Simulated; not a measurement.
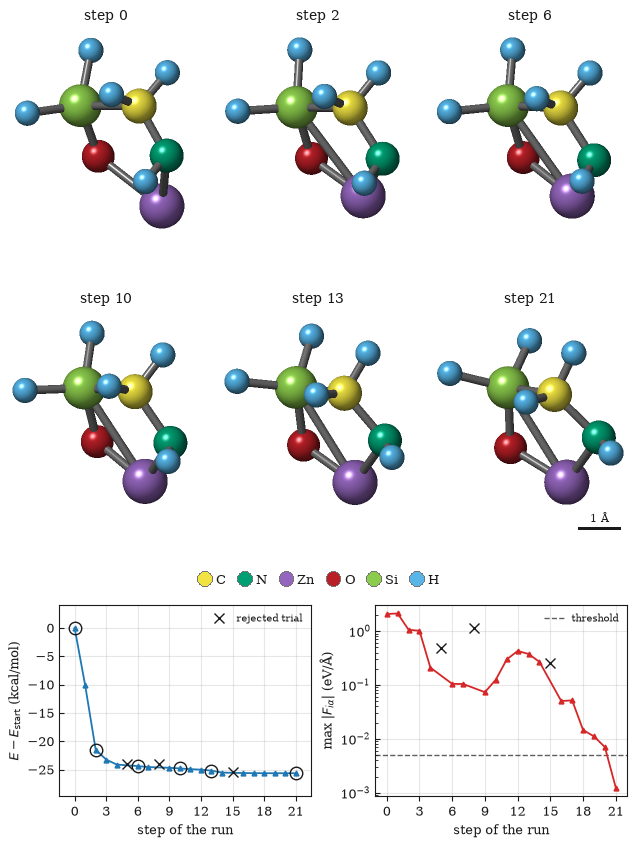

Frames of a relaxation of CH₅NOSiZn, marked on the history of the run. Style: ball-and-stick. Shown from a free direction.

The start comes from GFN2-xTB.

These are results of an electronic-structure code, RKS PBE0-D4/def2-TZVP, not measurements. Set-up: force threshold 0.005 eV/Å; at most 150 steps.

Describe the path.

Answer. The atom that moves furthest after the best rigid fit is an H atom (1.03 Å). By element the largest moves are H 1.03 Å, Zn 0.52 Å, O 0.35 Å, N 0.31 Å, C 0.24 Å, Si 0.09 Å. Some distances before and after: Si–Zn 3.080 → 2.657 Å, N–Zn 2.120 → 1.852 Å, O–Zn 2.089 → 1.838 Å, C–Si 2.104 → 1.945 Å. Among the angles between lasting bonds that change: Zn–N–H 98.4° → 122.2°, N–Zn–O 92.3° → 114.2°, Zn–O–Si 115.1° → 99.4°. Over 18 accepted moves (21 points after the start) the energy falls by 25.6 kcal/mol. Largest force component: 2.1 eV/Å at the start, 0.0012 eV/Å at the end. The line search rejected the trial steps at points 5, 8, 15 of the run, counted from 0. From step 0 to 2: the Zn atom moves most (0.36 Å), energy −21.5 kcal/mol. From step 2 to 6: an H atom moves most (0.15 Å), energy −2.88 kcal/mol. From step 6 to 10: an H atom moves most (0.24 Å), energy −0.41 kcal/mol. From step 10 to 13: an H atom moves most (0.30 Å), energy −0.39 kcal/mol. From step 13 to 21: an H atom moves most (0.21 Å), energy −0.45 kcal/mol.

```tsv
step	E − E(0), kcal/mol	largest force component, eV/Å	note
0	0.00	2.0730	
1	-10.12	2.1208	
2	-21.49	1.0576	
3	-23.22	1.0119	
4	-24.10	0.2100	
5	-24.01	0.4856	rejected
6	-24.37	0.1047	
7	-24.54	0.1044	
8	-23.92	1.1512	rejected
9	-24.67	0.0734	
10	-24.78	0.1254	
11	-24.91	0.2973	
12	-25.00	0.4273	
13	-25.17	0.3761	
14	-25.52	0.2685	
15	-25.49	0.2509	rejected
16	-25.59	0.0503	
17	-25.62	0.0518	
18	-25.62	0.0146	
19	-25.63	0.0111	
20	-25.63	0.0070	
21	-25.63	0.0012
```

Timing: the PBE0-D4/def2-TZVP relaxation behind this (10 atoms in its input) took 1.8 min (wall time) on 4 threads of Arm Neoverse V1. The command was `dft run in.yaml --threads 4 --pin off --events-out ev --progress --plain --max-ram 10444MiB`. The host was shared, and the program was a development build.
